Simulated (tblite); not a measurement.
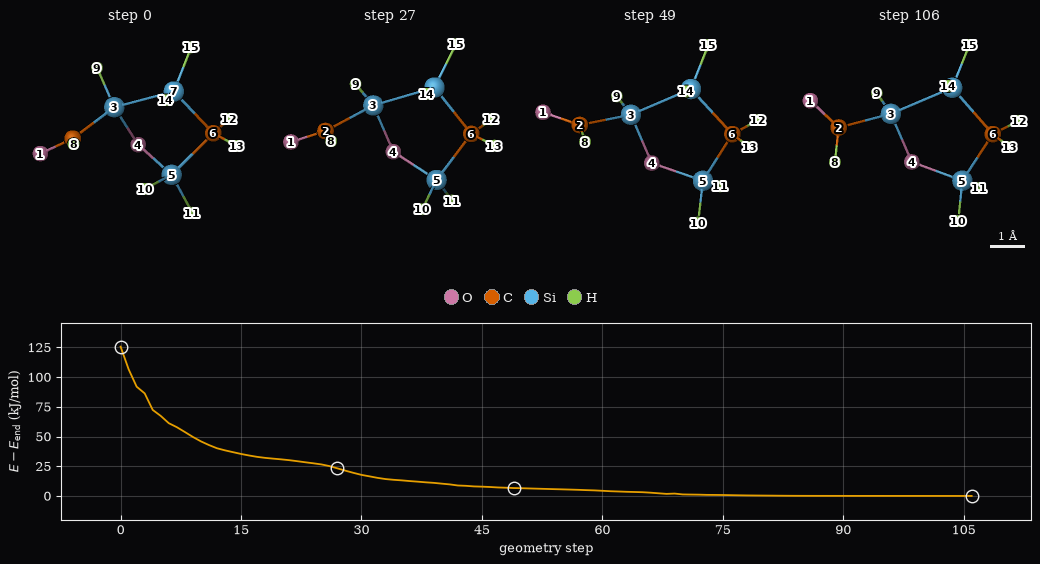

Frames of a relaxation of C2H8O2Si3, marked on the history of the run. A ball-and-stick model, seen at a tilt.

These are results of GFN2-xTB geometry optimisation, gas phase in tblite 0.8.0, not measurements. 

**Describe the path.**

The energy falls by 125.6 kJ/mol in 106 geometry steps. The largest move after the best rigid fit is that of O1, 1.90 Å. By element the largest moves are O 1.90 Å, H 1.48 Å, C 0.55 Å, Si 0.39 Å. Some distances before and after: Si5–Si7 2.843 → 3.151 Å, Si3–O4 1.726 → 1.643 Å, C2–Si3 1.833 → 1.910 Å, O4–Si5 1.712 → 1.636 Å. Among the angles between lasting bonds that change: Si3–O4–Si5 102.2° → 129.3°, Si5–C6–Si7 98.4° → 110.6°, Si7–Si3–H9 111.8° → 121.0°. Groups turn about C2–Si3 by about 105°, O4–Si5 by about 70°, Si5–C6 by about 55°. From step 0 to 27: H10 moves most (0.82 Å), energy −102.4 kJ/mol. From step 27 to 49: O1 moves most (0.99 Å), energy −16.6 kJ/mol. From step 49 to 106: H8 moves most (0.95 Å), energy −6.63 kJ/mol.

```json
{"step": "0", "E − E(0), kJ/mol": "0.00"}
{"step": "1", "E − E(0), kJ/mol": "-19.06"}
{"step": "2", "E − E(0), kJ/mol": "-33.70"}
{"step": "3", "E − E(0), kJ/mol": "-39.32"}
{"step": "4", "E − E(0), kJ/mol": "-53.23"}
{"step": "5", "E − E(0), kJ/mol": "-58.29"}
{"step": "6", "E − E(0), kJ/mol": "-64.39"}
{"step": "7", "E − E(0), kJ/mol": "-67.74"}
{"step": "8", "E − E(0), kJ/mol": "-71.79"}
{"step": "9", "E − E(0), kJ/mol": "-75.94"}
{"step": "10", "E − E(0), kJ/mol": "-79.67"}
{"step": "15", "E − E(0), kJ/mol": "-90.26"}
{"step": "20", "E − E(0), kJ/mol": "-94.81"}
{"step": "25", "E − E(0), kJ/mol": "-99.06"}
{"step": "30", "E − E(0), kJ/mol": "-107.87"}
{"step": "35", "E − E(0), kJ/mol": "-112.48"}
{"step": "40", "E − E(0), kJ/mol": "-115.25"}
{"step": "45", "E − E(0), kJ/mol": "-117.77"}
{"step": "50", "E − E(0), kJ/mol": "-119.10"}
{"step": "55", "E − E(0), kJ/mol": "-120.04"}
{"step": "61", "E − E(0), kJ/mol": "-121.61"}
{"step": "66", "E − E(0), kJ/mol": "-122.84"}
{"step": "71", "E − E(0), kJ/mol": "-124.42"}
{"step": "76", "E − E(0), kJ/mol": "-124.93"}
{"step": "81", "E − E(0), kJ/mol": "-125.32"}
{"step": "86", "E − E(0), kJ/mol": "-125.51"}
{"step": "91", "E − E(0), kJ/mol": "-125.54"}
{"step": "96", "E − E(0), kJ/mol": "-125.56"}
{"step": "101", "E − E(0), kJ/mol": "-125.57"}
{"step": "106", "E − E(0), kJ/mol": "-125.59"}
```

Timing: the GFN2-xTB geometry optimisation behind this (15 atoms in its input) took 0.89 s on one thread of Arm Neoverse V1, with a peak memory of 0.18 GiB. The host was shared with other jobs.
